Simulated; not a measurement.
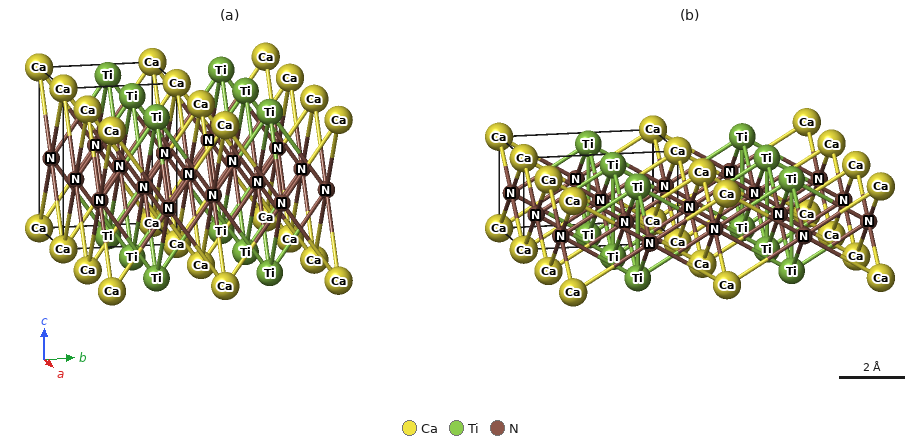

The structure of crystalline CaTiN$_{2}$ (a generated structure, set up in Pmmm) (coarse preliminary run) before (left) and after (right) a relaxation, at one scale.

The picture is a ball-and-stick view of the cell of the calculation, repeated 3 × 2 × 1 with one cell outlined, seen slightly off an axis.

All numbers below come from an electronic-structure code, DFT PBE, scalar-relativistic, plane waves, PAW.

Input
```yaml
crystal:
  lattice:
    - [3.32991421, 0.0, 0.0]
    - [0.0, 3.625439, 0.0]
    - [0.0, 0.0, 5.11453407]
  atoms:
    - { symbol: Ca, position: [0.0, 0.0, 0.0] }
    - { symbol: Ti, position: [0.5, 0.5, 0.0], spin: 1.0 }
    - { symbol: "N", position: [0.5, 0.0, 0.5] }
    - { symbol: "N", position: [0.0, 0.5, 0.5] }
basis:
  ecutwfc: 420
kpoints:
  mp_grid: { grid: [6, 6, 4] }
hamiltonian:
  xc: pbe
scf:
  occupations: { method: gaussian, width: 0.1 }
  lower_state_search: "off"
output:
  forces: true
  stress: true
  eigenvalues: true
  populations: true
magnetization:
  spin_polarized: true
relax:
  adjacent_minimum: "off"
  f_tol: 0.04
  max_steps: 70
  cell: { stress_tol: 0.4 }
```

Command:
```bash
dft run input.yaml --threads 1 --pin off --max-ram 2560MiB --backend cpu --events-out ev --progress --plain --runs-dir out
```

Question: Describe what moved and what it gained.

Answer: The atoms keep their places relative to the cell (all moves are under 0.005 Å). Cell: a 3.330 → 3.384 Å (+1.6 %), b 3.625 → 4.923 Å (+35.8 %), c 5.115 → 2.910 Å (−43.1 %). Volume −21.5 %. Among the contacts that change: Ca1–Ca1 5.115 → 2.910 Å, Ti2–Ti2 5.115 → 2.910 Å, Ca1–N3 3.052 → 2.232 Å, Ti2–N4 3.052 → 2.232 Å. Among the angles between lasting bonds that change: Ca1–N3–Ca1 113.9° → 81.4°, N3–Ca1–N3 66.1° → 98.6°, Ca1–N3–Ca1 66.1° → 98.6°. The space group stays Pmmm (No. 47). After 18 accepted moves (21 points after the start) the energy has fallen by 11.573 eV per cell of the calculation. All forces vanish by symmetry, so only the cell relaxes. The pressure goes from −6.50 to 0.10 GPa. At 3 points the geometry stayed and the basis and grid were re-selected for the new cell (energy shift of 0.147 eV per cell of the calculation at most each time). The program noted that the starting moments weren't kept. The run may lie on a higher electronic state than the lowest, so the end point isn't shown to be the ground-state structure. Cost: 14 min on 1 thread of Intel(R) Xeon(R) Processor @ 2.50GHz (Skylake/Cascade Lake) (shared host), peak memory 0.62 GiB.
